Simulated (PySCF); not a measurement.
**C5H13BCl2N2: density, localisation and related maps**

The calculation's input:

```
{"job": {"kind": "nmr", "xc": "PBE0", "basis": "pcSseg-1"}, "charge": 0, "multiplicity": 1}
C      0.824626    -1.862785    -1.163095
N      0.577684    -0.735804    -0.260303
B      1.843995     0.283854    -0.206828
C      1.643033     1.180562     1.152012
Cl     1.267071     0.152197     2.584147
Cl     3.105185     2.116908     1.530561
C     -0.678544    -0.092154    -0.593250
C     -1.978745    -0.776252    -0.279434
C     -1.576404     0.461558     0.473730
N     -2.269042     1.674365     0.154811
H      0.980843    -1.478126    -2.168947
H      1.723003    -2.389064    -0.852227
H     -0.020510    -2.552596    -1.170164
H      0.514063    -1.083912     0.700013
H      2.819474    -0.384613    -0.128278
H      1.806715     0.982012    -1.163758
H      0.832078     1.910240     1.118656
H     -0.622128     0.467581    -1.517271
H     -2.777490    -0.688397    -0.997644
H     -1.955018    -1.716588     0.250489
H     -1.256282     0.311391     1.506351
H     -1.689024     2.485381     0.340126
H     -3.119336     1.761227     0.700381
```

Run with:

```sh
OMP_NUM_THREADS=1 python probes_run.py task.json out
```

Geometry: GFN2-xTB.

The calculation used PBE0/pcSseg-1, SCF density, gas phase, non-relativistic in PySCF.

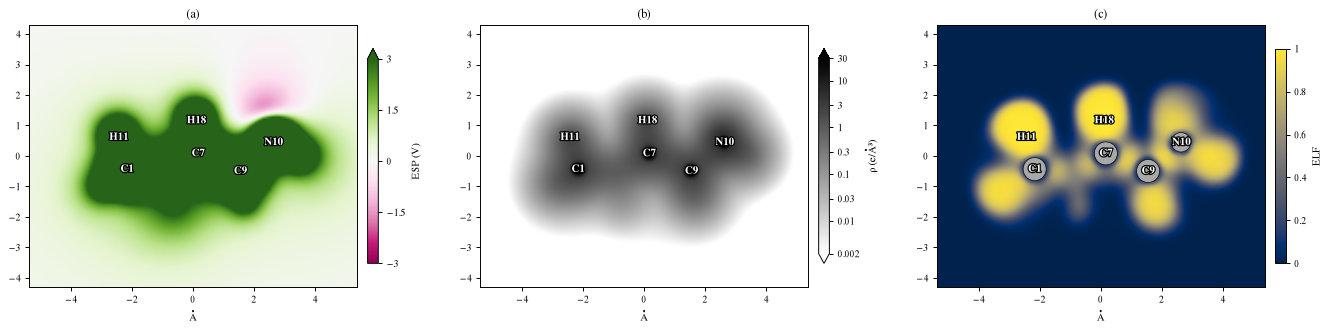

Figure 1. (a) molecular electrostatic potential; (b) total electron density; (c) ELF on the plane of atoms C9, C7 and H18. Grey discs cover the atomic cores in the ELF map.

### Read the bonding off the picture.

- Atoms in the plane: C, N and H.
- C–N (1.43 Å): the density is about 2 e/Å³ at the midpoint; the ELF peaks at about 0.95 between the atoms, as expected for localised, covalent bonding.
- C–C (1.50 Å): the density is about 1.6 e/Å³ at the midpoint; the ELF peaks at about 0.90 between the atoms, as expected for a shared electron pair.
- C–H (1.09 Å): the density is about 2.1 e/Å³ at the midpoint; the ELF climbs to about 1 towards the hydrogen, as it does in any bond to H: a covalent bond by its length.
- The ELF also peaks beside N10, away from the bonds: lone-pair regions.
- In this plane, outside the dense part of the molecule, the potential is most negative (−1.5 V) near N10.

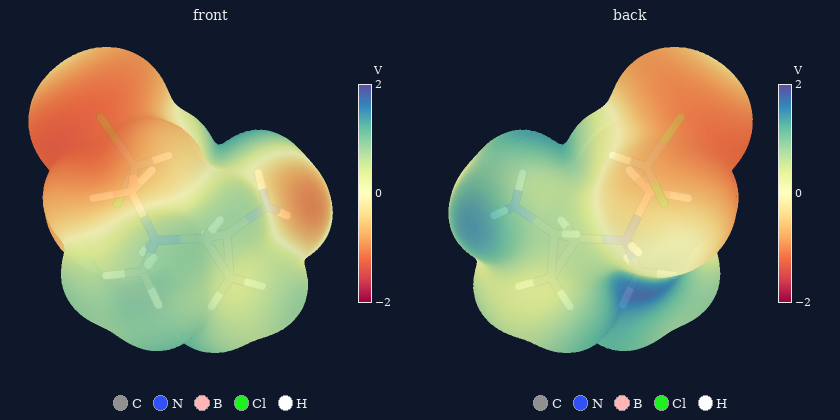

Figure 2. The electrostatic potential painted on the density surface at 0.001 e/bohr³, seen from the front and from behind; the colour scale runs from red (negative) to blue (positive).

### Describe the electrostatic potential map.

The most negative region (about −1.3 V) lies over Cl6 and H15, the most positive (about +1.7 V) over H14.

### What dipole moment does the calculation give?

Its dipole moment is 6.03 D.

Cost: the PBE0/pcSseg-1 NMR shielding run behind this (23 atoms in its input) needed 2.1 min on one thread of Arm Neoverse V1, with a peak memory of 1.2 GiB. The host was shared with other jobs, which can slow a run.
